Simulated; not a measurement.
## (ZnSe)1(MgS)3 [001] superlattice, started as zinc blende: phonon inputs changed

Which inputs matter for the phonons of (ZnSe)1(MgS)3 [001] superlattice, started as zinc blende, and which break the run?

Calculated with an electronic-structure code; DFT PBEsol, scalar-relativistic, plane waves, PAW.

The structure was built from a prototype and need not be the compound's stable phase.

### 1. Set-up

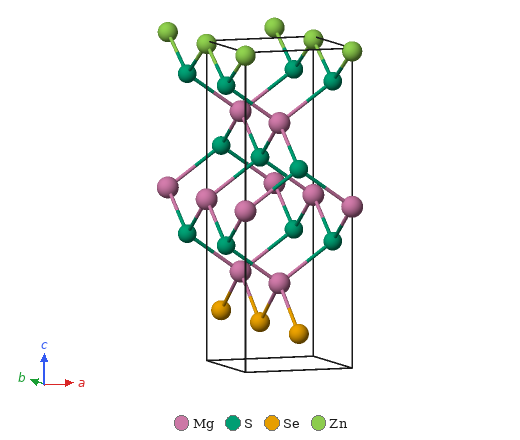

The cell as given, slightly off an axis (magnesium pink, sulfur teal, selenium orange, zinc green). 1×2×1 cells are drawn. Some periodic images of atoms are drawn too.

### 2. Modes at Γ

The cell comes from relaxations at this level that are not shown. The zone centre is the only wavevector solved here; it holds the modes that light can see, as far as symmetry allows. The response to a homogeneous field gives the Born charges and the dielectric tensor, and its change with displacement the Raman tensors.

Contents of input.yaml:

```yaml
crystal:
  lattice:
    - [2.8281773934, 2.8281773934, 0.0]
    - [-2.810826501, 2.810826501, 0.0]
    - [0.0, 0.0, 11.3289128249]
  atoms:
    - { symbol: Mg, position: [0.5, 0.5, 0.2532510892] }
    - { symbol: Mg, position: [0.0, 0.0, 0.5042317074] }
    - { symbol: Mg, position: [0.5, 0.5, 0.7542731887] }
    - { symbol: S, position: [0.0, 0.5, 0.3780821188] }
    - { symbol: S, position: [0.5, 1.0, 0.6284909125] }
    - { symbol: S, position: [0.0, 0.5, 0.8782257432] }
    - { symbol: Se, position: [0.5, 1.0, 0.1134170208] }
    - { symbol: Zn, position: [0.0, 0.0, -0.0099717806] }
kpoints:
  mp_grid: { grid: [8, 8, 2] }
hamiltonian:
  xc: pbesol
scf:
  occupations: { method: fixed }
output:
  eigenvalues: true
phonons:
  method: dfpt
  dielectric: true
  rigid_motions: translations
  raman: true
```

Run with:

```console
dft run input.yaml --threads 8 --pin off --max-ram 14336MiB --backend cpu --events-out ev --progress --plain --runs-dir out
```

Numbers of over 12 decimals in the logs are rounded to 6 here.

What it wrote:

```text
Engine: dft, x86_64-unknown-linux-gnu
Pseudopotentials: kind: paw
Pseudopotential: Mg, paw, valence charge 10, recommended cutoff 420 eV (normal), Mg.paw
Pseudopotential: S, paw, valence charge 6, recommended cutoff 420 eV (normal), S.paw
Pseudopotential: Se, paw, valence charge 16, recommended cutoff 420 eV (normal), Se.paw
Pseudopotential: Zn, paw, valence charge 12, recommended cutoff 420 eV (normal), Zn.paw
Functional definition: PBEsol
  exchange = pbesol_x
  correlation = pbesol_c
Crystal: 8 atoms, lattice volume = 180.119 Å³
Basis set: ecut = 420 eV, 3541 PW (Γ), exchange–correlation on 54×54×160 points (8 copies of the dense FFT grid, shifted against one another)
Bands: 46, of which v1, the nominal top of the filled ones, is band 38 counted from 1 (37 counted from 0)
Symmetry: 4 space group operations
k-points: 68 of 128 (irreducible under 1 space group operation, time reversal used)
Non-local potential: Mg, projectors of the file, l = 0: 3, l = 1: 2, l = 2: 1
Non-local potential: S, projectors of the file, l = 0: 2, l = 1: 2, l = 2: 2
Non-local potential: Se, projectors of the file, l = 0: 2, l = 1: 2, l = 2: 3, l = 3: 1
Non-local potential: Zn, projectors of the file, l = 0: 2, l = 1: 2, l = 2: 3, l = 3: 1
PAW form: soft (Blöchl's): semilocal exchange-correlation on the pseudo side does not see the compensation charge
PAW frozen core: Mg, regenerated for the run's functional, and the local potential with it (the file was generated under x = pbe(κ = 0.804, μ = 0.219515), c = pbe(β = 0.066725))
PAW frozen core: S, regenerated for the run's functional, and the local potential with it (the file was generated under x = pbe(κ = 0.804, μ = 0.219515), c = pbe(β = 0.066725))
PAW frozen core: Se, regenerated for the run's functional, and the local potential with it (the file was generated under x = pbe(κ = 0.804, μ = 0.219515), c = pbe(β = 0.066725))
PAW frozen core: Zn, regenerated for the run's functional, and the local potential with it (the file was generated under x = pbe(κ = 0.804, μ = 0.219515), c = pbe(β = 0.066725))
PAW one-centre angular grid: Mg, 110 points (default); XC on 64 Gauss nodes
PAW one-centre angular grid: S, 110 points (default); XC on 64 Gauss nodes
PAW one-centre angular grid: Se, 590 points (default); XC on 64 Gauss nodes
PAW one-centre angular grid: Zn, 590 points (default); XC on 64 Gauss nodes
Initial density: superposition of atomic densities (neutral atoms: chi_scale 0, normalization atom), corrected by the library's trained network
Initial wavefunctions: pseudopotential atomic-orbital guess
Functional: x = pbesol(κ = 0.804, μ = 0.123457), c = pbesol(β = 0.046)
SCF iter   1: F=—  HF=-17105.610511 eV  |F-HF|=—  |Δ(HF+E_count)|=         —  Δρ=3.55e-3  dr2=3.40e-2  ethr=1.77e-3  ⟨swp⟩=4.9  Hψ=11066  notcnv=0  defer=372
preconditioner: auto → Resta (q_TF=auto, 2.363 Å⁻¹)  ε∞=4.2  [insulator: Δε(μ)=2.357 eV  Ē_g=9.969 eV  n_scr=48 (ndim 8)  ℏωp=17.9 eV  f_vac=0.041  ε∞_Penn≈4.2]
SCF iter   2: F=—  HF=-17105.601491 eV  |F-HF|=—  |Δ(HF+E_count)|=   9.02e-3  Δρ=1.45e-3  dr2=6.53e-3  ethr=4.47e-5  ⟨swp⟩=2.0  Hψ=5025  notcnv=0  defer=407
SCF iter   3: F=—  HF=-17105.600445 eV  |F-HF|=—  |Δ(HF+E_count)|=   1.05e-3  Δρ=8.93e-4  dr2=1.15e-3  ethr=8.59e-6  ⟨swp⟩=2.0  Hψ=4370  notcnv=0  defer=408
SCF iter   4: F=—  HF=-17105.600102 eV  |F-HF|=—  |Δ(HF+E_count)|=   3.42e-4  Δρ=3.19e-4  dr2=1.95e-4  ethr=1.52e-6  ⟨swp⟩=2.0  Hψ=4183  notcnv=0  defer=407
SCF iter   5: F=—  HF=-17105.600165 eV  |F-HF|=—  |Δ(HF+E_count)|=   6.26e-5  Δρ=7.60e-5  dr2=1.53e-5  ethr=2.57e-7  ⟨swp⟩=2.0  Hψ=4167  notcnv=0  defer=272
SCF iter   6: F=—  HF=-17105.600173 eV  |F-HF|=—  |Δ(HF+E_count)|=   8.55e-6  Δρ=3.55e-5  dr2=2.25e-6  ethr=2.02e-8  ⟨swp⟩=2.0  Hψ=5297  notcnv=0  defer=220
SCF iter   7: F=—  HF=-17105.600178 eV  |F-HF|=—  |Δ(HF+E_count)|=   4.70e-6  Δρ=8.46e-6  dr2=1.87e-7  ethr=2.96e-9  ⟨swp⟩=2.0  Hψ=5298  notcnv=0  defer=217
SCF iter   8: F=—  HF=-17105.600178 eV  |F-HF|=—  |Δ(HF+E_count)|=   2.43e-7  Δρ=2.88e-6  dr2=1.56e-8  ethr=2.46e-10  ⟨swp⟩=2.0  Hψ=5297  notcnv=0  defer=217
SCF iter   9: F=—  HF=-17105.600178 eV  |F-HF|=—  |Δ(HF+E_count)|=   1.51e-8  Δρ=5.83e-7  dr2=8.53e-10  ethr=2.06e-11  ⟨swp⟩=2.0  Hψ=4228  notcnv=0  defer=217
SCF iter  10: F=—  HF=-17105.600178 eV  |F-HF|=—  |Δ(HF+E_count)|=  4.15e-10  Δρ=2.34e-7  dr2=1.17e-10  ethr=1.00e-12  ⟨swp⟩=14.1  Hψ=20369  notcnv=0
SCF iter  11: F=-17105.600178 eV  HF=-17105.600178 eV  |F-HF|=0.00e0  |Δ(HF+E_count)|=  8.73e-11  Δρ=5.84e-8  dr2=1.08e-11  ethr=1.00e-12  ⟨swp⟩=5.9  Hψ=13729  notcnv=0
SCF 1 converged in 11 iterations: F = -17105.600178 eV  dr2 = 1.08e-11
  greatest PAW one-centre occupation: 1.000 electrons in one spin orbital (limit 2), on the Mg atom at site 2 (counted from 0), in its partial waves of l = 0
DFPT response loops at Γ: preconditioner auto → Resta (q_TF=auto, 2.363 Å⁻¹)  ε∞=5.0 (no band partly filled); β = 1.00, the filter's whole step (`scf.mixing.beta` (0.50) is not read by the response loops at its default; to damp them type it under 1.00, their step now; it binds the ground state too); Broyden in place of MSR1
── the response to a field inside a basis, on 10×10×4 k-points: an SCF that follows is theirs, and a resumed run solves both again ──
Bands: 39, of which v1, the nominal top of the filled ones, is band 38 counted from 1 (37 counted from 0)
k-points: 50
Initial density: handed on by an earlier stage of this run
Initial wavefunctions: pseudopotential atomic-orbital guess (no wavefunctions were taken with the density)
Eigensolver: Dense (50 Hₖ)
SCF iter   1: F=—  HF=-17105.437320 eV  |F-HF|=—  |Δ(HF+E_count)|=         —  Δρ=4.93e-4  dr2=1.53e-4  ethr=1.00e-1
preconditioner: auto → Resta (q_TF=auto, 2.363 Å⁻¹)  ε∞=5.4  [insulator: Δε(μ)=2.572 eV  Ē_g=8.557 eV  n_scr=48 (ndim 8)  ℏωp=17.9 eV  f_vac=0.033  ε∞_Penn≈5.4]
SCF iter   2: F=—  HF=-17105.437383 eV  |F-HF|=—  |Δ(HF+E_count)|=   6.25e-5  Δρ=2.56e-4  dr2=4.30e-5  ethr=2.02e-7
SCF iter   3: F=—  HF=-17105.437412 eV  |F-HF|=—  |Δ(HF+E_count)|=   2.95e-5  Δρ=6.76e-5  dr2=5.07e-6  ethr=5.66e-8
SCF iter   4: F=—  HF=-17105.437411 eV  |F-HF|=—  |Δ(HF+E_count)|=   1.65e-6  Δρ=2.60e-5  dr2=9.65e-7  ethr=6.67e-9
SCF iter   5: F=—  HF=-17105.437410 eV  |F-HF|=—  |Δ(HF+E_count)|=   6.91e-8  Δρ=9.22e-6  dr2=1.73e-7  ethr=1.27e-9
SCF iter   6: F=—  HF=-17105.437411 eV  |F-HF|=—  |Δ(HF+E_count)|=   4.72e-8  Δρ=1.64e-6  dr2=1.01e-8  ethr=2.28e-10
SCF iter   7: F=—  HF=-17105.437411 eV  |F-HF|=—  |Δ(HF+E_count)|=   1.80e-9  Δρ=9.04e-7  dr2=1.60e-9  ethr=1.33e-11
[...]
k-point 2: bands = [... 34 lower, 3.3564, 3.8736, 4.0331, 4.2937, 7.3264, 7.8447, 8.8210, 8.9919, ... 4 higher]
  k-point 67: bands = [... 34 lower, 2.4684, 2.4858, 2.5610, 2.6349, 7.9436, 8.0703, 8.4855, 8.6264, ... 4 higher]
--- Phonons (Γ-DFPT): 16 representative perturbations + reference, on 68 of 128 k-points (Σ response iterations 52) ---
  k mesh reduced under 1 symmetry operation, with k and −k counted as one. Each operation leaves every solved perturbation unchanged. A smaller set is not considered because the run solves the response to a homogeneous field
  ASR residual: 1.213e-4 → 0.000e0 eV/Å²; symmetrization residual: 2.546e-5 eV/Å²
  ASR residual per site (eV/Å²): 2.37e-5 2.46e-5 1.67e-5 5.45e-5 1.06e-4 1.12e-4 1.21e-4 3.87e-5
  Γ frequencies (cm⁻¹): 0.00 0.00 0.00 63.69 71.15 75.43 93.91 103.62 111.47 136.20 162.24 206.80 227.32 264.46 275.31 281.59 326.07 326.13 329.75 330.28 331.14 343.45 368.73 389.84
  ε∞ (high-frequency dielectric tensor):
        4.836363     0.035579    -0.000000
        0.035579     4.836363     0.000000
       -0.000000     0.000000     4.678301
  ε⁰ (static dielectric tensor: ions relaxed, cell fixed):
        7.560822    -0.041886     0.000000
       -0.041886     7.560822    -0.000000
        0.000000    -0.000000     7.318197
  ε⁰ − ε∞ (ionic part):
        2.724459    -0.077465     0.000000
       -0.077465     2.724459    -0.000000
        0.000000    -0.000000     2.639896
  softest optical mode at Γ: 63.69 cm⁻¹; the repairs (sum rule, projections) moved no ω² at Γ by more than (2.81 cm⁻¹)²
  Born effective charges Z* (e; rows j = field, columns β = displacement):
    site 0:
         1.80851   -0.02105   -0.00000
        -0.02105    1.80851    0.00000
        -0.00000    0.00000    1.98047
    site 1:
         1.88240   -0.00186   -0.00000
        -0.00186    1.88240    0.00000
        -0.00000    0.00000    2.11743
    site 2:
         1.85710    0.02067   -0.00000
         0.02067    1.85710   -0.00000
        -0.00000   -0.00000    2.06976
    site 3:
        -1.93197    0.00049    0.00000
         0.00049   -1.93197    0.00000
         0.00000    0.00000   -2.09977
    site 4:
        -1.90287   -0.00677    0.00000
        -0.00677   -1.90287   -0.00000
         0.00000    0.00000   -2.11895
    site 5:
        -2.02872    0.21125    0.00000
         0.21125   -2.02872   -0.00000
         0.00000    0.00000   -1.76887
    site 6:
        -1.80267   -0.22258   -0.00000
        -0.22258   -1.80267   -0.00000
        -0.00000    0.00000   -1.65669
    site 7:
         2.11821    0.01985   -0.00000
         0.01985    2.11821   -0.00000
         0.00000    0.00000    1.47662
  Z* charge neutrality: 2.233e-2 e pre-enforcement
  solved inside a basis spanned on kpoints, on 10×10×4 k-points transformed towards the longest dipole: ε∞ is read to err by 2.5e-2, Z* by 2.2e-2 e (field_mesh: kpoints solves on kpoints); Z* is corrected for what the basis lacks
  Raman tensors (in the event stream and the table raman_tensors.tsv): an entry may err by 3.1e-1 Å², one of the second-order susceptibility by 6.6e-1 pm/V (basis, points and sum rule); their sum over the sites missed zero by 1.604e-3 Å² ahead of its enforcement
  optical modes at Γ without the LO–TO term, one row a degenerate level:
      ω (cm⁻¹)  modes    IR ((D/Å)²/amu)  static Raman (Å⁴/amu)  depolarisation
         63.69      1             0.0116                 0.0339           0.750
         71.15      1             0.0162                 0.3667           0.750
         75.43      1             0.0051                 0.1075           0.750
         93.91      1             0.0063                 0.1923           0.750
        103.62      1             0.0173                 0.0238           0.750
        111.47      1             0.0003                 0.2199           0.750
        136.20      1             0.0058                 1.1758           0.092
        162.24      1             0.1253                 4.7453           0.118
        206.80      1             2.8024                 0.3629           0.750
        227.32      1             1.9512                 0.3233           0.333
        264.46      1             6.8119                 0.8054           0.750
        275.31      1             1.0048                 3.8476           0.104
        281.59      1             1.0107                 1.1279           0.750
        326.07      1             3.3140                 2.6404           0.750
        326.13      1             2.9053                 1.9788           0.750
        329.75      1             9.7416                 7.5429           0.750
        330.28      1            14.2105                 6.7805           0.257
        331.14      1             6.3929                 5.3358           0.750
        343.45      1             8.1150                 2.7307           0.750
        368.73      1             4.9654                 1.8937           0.235
        389.84      1             0.0089                20.9186           0.005
  optical modes at Γ + LO–TO along q̂ = [1.0000, 0.0000, 0.0000]:
      ω (cm⁻¹)  modes    IR ((D/Å)²/amu)  static Raman (Å⁴/amu)  depolarisation
         63.76      1             0.0083                 0.0323           0.750
         71.24      1             0.0110                 0.3658           0.750
         75.46      1             0.0036                 0.1046           0.750
         93.93      1             0.0044                 0.1950           0.750
        103.68      1             0.0118                 0.0233           0.750
        111.47      1             0.0002                 0.2193           0.750
        136.20      1             0.0058                 1.1758           0.092
        162.24      1             0.1253                 4.7453           0.118
        211.06      1             2.2058                 0.3876           0.750
        227.32      1             1.9512                 0.3233           0.333
        271.74      1             2.9978                 0.1639           0.750
        275.31      1             1.0048                 3.8476           0.104
        283.24      1             1.4642                 1.0935           0.750
        326.11      1             3.0789                 2.2758           0.750
        327.12      1             0.1236                 0.0989           0.750
        330.28      1            14.2105                 6.7805           0.257
        330.60      1             8.1264                 6.4177           0.750
        339.24      1             3.9306                 2.5496           0.750
        368.73      1             4.9654                 1.8937           0.235
[...]
optical modes at Γ + LO–TO along q̂ = [0.0000, 1.0000, 0.0000]:
      ω (cm⁻¹)  modes    IR ((D/Å)²/amu)  static Raman (Å⁴/amu)  depolarisation
[...]
optical modes at Γ + LO–TO along q̂ = [0.0000, 0.0000, 1.0000]:
      ω (cm⁻¹)  modes    IR ((D/Å)²/amu)  static Raman (Å⁴/amu)  depolarisation
[...]
232.92      1             0.5176                 0.4708           0.507
        264.46      1             6.8119                 0.8054           0.750
        277.46      1             0.2154                 4.3593           0.084
        281.59      1             1.0107                 1.1279           0.750
        326.07      1             3.3140                 2.6404           0.750
        326.13      1             2.9053                 1.9788           0.750
        329.75      1             9.7416                 7.5429           0.750
        331.14      1             6.3929                 5.3358           0.750
        343.45      1             8.1150                 2.7307           0.750
        354.88      1             1.5573                 6.2358           0.162
        389.80      1             0.0176                21.0848           0.008
        414.20      1            19.9233                16.7075           0.743
[key lines of the parts left out:]
SCF converged after 11 iterations
Free energy (F): -17105.600178 eV
Fermi energy:    4.358524 eV
```

Run time: 5.7 min. Hardware: 8 threads of Intel Xeon Platinum 8488C (Sapphire Rapids), shared host; peak memory 3.1 GiB.

In the SCF lines HF is the Harris–Foulkes energy and dr2 the Hartree energy of the density residual, in eV; the loop may stop once dr2 is under the threshold and the program's other checks hold. Hψ counts applications of the Hamiltonian.

Numbers from this step:

- gap on the k-mesh: 2.398 eV
- volume per atom: 22.51 Å³
- sum-rule residual before enforcement: 1.21e-4 eV/Å²
- miss of the charge sum rule: 0.02233 e
- estimated error of the dielectric tensor: 0.02531
- estimated error of the Born charges: 0.02241 e
- point group: mm2
- highest optical mode at the zone centre (no LO-TO term): 389.8 cm⁻¹
- lowest optical zone-centre mode: 63.69 cm⁻¹
- mean high-frequency dielectric constant: 4.784
- largest Born charge (third of the trace): -1.988 e
- mean static dielectric constant: 7.480
- top of the zone-centre spectrum with the field: 414.2 cm⁻¹

Without the LO-TO term. Patterns of degenerate modes are one choice out of their space. Modes at Γ, with each element's share of the kinetic energy:

| mode | frequency (cm⁻¹) | symmetry | Mg % | S % | Se % | Zn % |
| --- | --- | --- | --- | --- | --- | --- |
| 1 | 0.0 | acoustic | 23 | 31 | 25 | 21 |
| 2 | 0.0 | acoustic | 23 | 31 | 25 | 21 |
| 3 | 0.0 | acoustic | 23 | 31 | 25 | 21 |
| 4 | 63.7 | B2 | 24 | 29 | 20 | 27 |
| 5 | 71.2 | B1 | 13 | 23 | 12 | 52 |
| 6 | 75.4 | B1 | 35 | 28 | 37 | 0 |
| 7 | 93.9 | B2 | 46 | 50 | 3 | 1 |
| 8 | 103.6 | B1 | 45 | 49 | 2 | 4 |
| 9 | 111.5 | B2 | 47 | 49 | 1 | 3 |
| 10 | 136.2 | A1 | 23 | 36 | 20 | 22 |
| 11 | 162.2 | A1 | 26 | 39 | 20 | 15 |
| 12 | 206.8 | B2 | 0 | 0 | 51 | 48 |
| 13 | 227.3 | A1 | 12 | 27 | 29 | 31 |
| 14 | 264.5 | B1 | 8 | 70 | 1 | 21 |
| 15 | 275.3 | A1 | 10 | 79 | 2 | 9 |
| 16 | 281.6 | B1 | 69 | 7 | 23 | 1 |
| 17 | 326.1 | not assigned | 54 | 46 | 0 | 0 |
| 18 | 326.1 | not assigned | 52 | 48 | 0 | 0 |
| 19 | 329.8 | B1 | 55 | 45 | 0 | 0 |
| 20 | 330.3 | A1 | 76 | 22 | 1 | 0 |
| 21 | 331.1 | B2 | 54 | 46 | 0 | 0 |
| 22 | 343.4 | B2 | 53 | 47 | 0 | 0 |
| 23 | 368.7 | A1 | 67 | 31 | 2 | 1 |
| 24 | 389.8 | A1 | 63 | 36 | 1 | 0 |

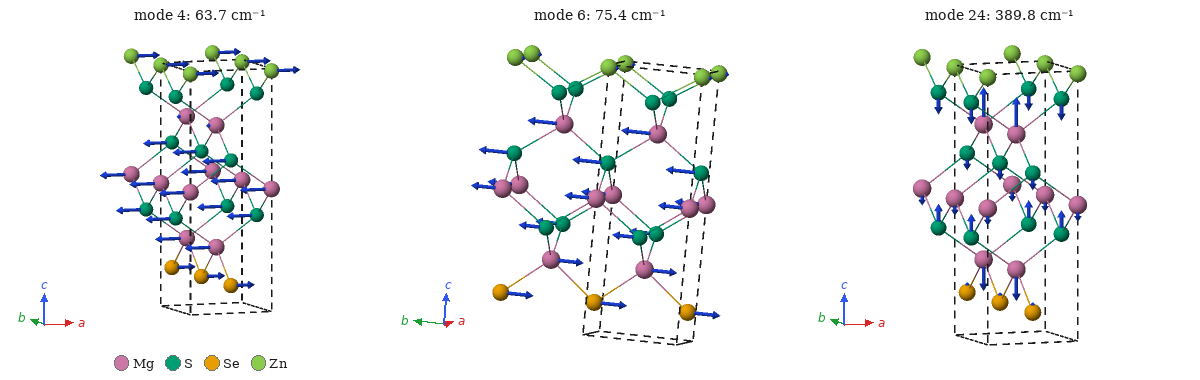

Displacement patterns of modes 4, 6 and 24 at Γ; arrows are exaggerated. 1×2×1 cells are drawn. Some periodic images of atoms are drawn too.

Before it was imposed, the acoustic sum rule was missed by 1.2e-4 eV/Å² and the charge sum rule by 0.022 e. Small misses are needed for a sound result but don't prove that mesh and cutoff are converged. The lowest optical mode is real, 63.7 cm⁻¹.

The log warns of the k mesh: “the force constants stand on the 8×8×2 k-mesh, whose period is 11.40 times the interband length at k = (0.0000, 0.0000, 0.0000), direct gap 2.398 eV, under 14: take them and everything formed from them as unconverged”.

### 3. Test: one atom moved

The change under test: one atom moved. Away from rest the second derivatives are not those of a minimum. Against the base run the input also has no field response, no Raman tensors and a cap on SCF iterations.

Changes to input.yaml since step 2:

```diff
@@ -6,3 +6,3 @@
   atoms:
-    - { symbol: Mg, position: [0.5, 0.5, 0.2532510892] }
+    - { symbol: Mg, position: [0.5141433844, 0.4857693102, 0.2532510892] }
     - { symbol: Mg, position: [0.0, 0.0, 0.5042317074] }
@@ -20,2 +20,3 @@
   occupations: { method: fixed }
+  max_iter: 80
 output:
@@ -24,4 +25 @@
   method: dfpt
-  dielectric: true
-  rigid_motions: translations
-  raman: true
```

What it wrote:

```text
[...]
Crystal: 8 atoms, lattice volume = 180.119 Å³
Basis set: ecut = 420 eV, 3541 PW (Γ), exchange–correlation on 54×54×160 points (8 copies of the dense FFT grid, shifted against one another)
Bands: 46, of which v1, the nominal top of the filled ones, is band 38 counted from 1 (37 counted from 0)
Symmetry: 1 space group operations
k-points: 68 of 128 (time reversal used)
[...]
SCF iter   1: F=—  HF=-17105.593454 eV  |F-HF|=—  |Δ(HF+E_count)|=         —  Δρ=3.55e-3  dr2=3.40e-2  ethr=1.77e-3  ⟨swp⟩=4.9  Hψ=11095  notcnv=0  defer=372
[...]
SCF iter  11: F=-17105.583078 eV  HF=-17105.583078 eV  |F-HF|=3.64e-12  |Δ(HF+E_count)|=  8.73e-11  Δρ=5.88e-8  dr2=1.10e-11  ethr=1.00e-12  ⟨swp⟩=5.9  Hψ=13710  notcnv=0
SCF 1 converged in 11 iterations: F = -17105.583078 eV  dr2 = 1.10e-11
[...]
SCF converged after 11 iterations
Free energy (F): -17105.583078 eV
[...]
Internal energy: -17105.583078 eV  (E = F + TS)
E sigma→0 (E₀):  -17105.583078 eV
Fermi energy:    4.362843 eV
[...]
--- Band table (eV; the first three rows and the last of 68) ---
  k-point 0: bands = [... 34 lower, 3.3685, 4.1116, 4.3055, 4.3628, 6.7557, 7.5263, 8.6297, 8.7507, ... 4 higher]
  k-point 1: bands = [... 34 lower, 3.5176, 3.5705, 4.2647, 4.3204, 7.5048, 7.8852, 7.9789, 8.0939, ... 4 higher]
  k-point 2: bands = [... 34 lower, 3.3579, 3.8722, 4.0357, 4.2935, 7.3252, 7.8437, 8.8198, 8.9910, ... 4 higher]
  k-point 67: bands = [... 34 lower, 2.4667, 2.4866, 2.5598, 2.6434, 7.9431, 8.0701, 8.4850, 8.6242, ... 4 higher]
[...]
ASR residual: 1.619e-4 → 0.000e0 eV/Å²; symmetrization residual: 4.467e-6 eV/Å²
[...]
non-analytic LO–TO correction: not included (Born effective charges unavailable; polar crystals: no LO–TO splitting at Γ)
```

The job ended after 2.3 min (8 threads; peak memory 2.2 GiB).

The run finished. A setting was moved off its sound value on purpose, so it serves as a test and not as the result.

The fault put into the input: an atom off its rest position.

(Part 1 of 2 ends here.)

[Logs are printed without paths, hosts, clocks, repeated set-up lines and the standing remarks that a program may print on its own settings, such as how far it seeks lower states.]

[Hosts, paths, dates, database ids (printed as entryN), source tags and the programs' standing remarks are cut or masked in the printed files.]
